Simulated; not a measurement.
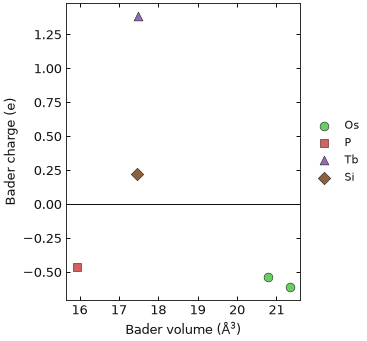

Bader charges of the atoms (positive: electrons lost), against the volumes of their basins.

The input:

```
crystal:
  lattice:
    - [0.08856, 4.360962, -0.020689]
    - [4.30197, 0.08856, 0.035923]
    - [2.154044, 2.248501, -4.951852]
  atoms:
    - { symbol: Tb, position: [0.993804, 0.986983, 0.082523] }
    - { symbol: Os, position: [0.752075, 0.249422, 0.468123] }
    - { symbol: Os, position: [0.275616, 0.800289, 0.496772] }
    - { symbol: P, position: [0.349607, 0.350057, 0.283713] }
    - { symbol: Si, position: [0.666216, 0.653696, 0.792482] }
kpoints:
  mp_grid: { grid: [5, 5, 4], shift: [0.0, 0.5, 0.0] }
magnetization:
  spin_polarized: false
scf:
  occupations: { method: fermi_dirac }
  lower_state_search: "off"
  max_iter: 200
hamiltonian:
  pseudopotentials: { kind: paw }
  xc: pbe
basis:
  ecutwfc: 420
  fft_grid_basis: typed
output:
  forces: true
  stress: true
  eigenvalues: true
  bader: true
  populations: true
  elf: true
  write_potential: true
  volumetric_format: npy
  dos:
    e_range: [-12, 8]
    de: 0.05
    projected: { site_lists: { Os: [Os], P: [P], Si: [Si], Tb: [Tb] } }
checkpoint:
  read: saved_state
```

**What are the charges by element?**

The Bader charges are Tb +1.38 e, Si +0.22 e, P −0.46 e and Os from −0.61 to −0.54 e. Summed over the cell, Tb gives up most (1.4 e) and Os takes most (1.1 e).

**Which atoms take the most room?**

Os has the largest basins, 21.1 Å³ on average, and P the smallest, 15.9 Å³.

The open f shell carries no moment in this run, so this isn't likely the ground state. This magnetic state lies 1037 meV an atom above the lowest one found. The atoms aren't at rest in this cell (largest force 3.5 eV/Å), so the relaxed material can differ. Spin-orbit coupling is left out, which matters for Os and Tb.

The run behind this (5 atoms in its input) needed 98 s of wall time on one thread (processor not recorded). The program was a development build.
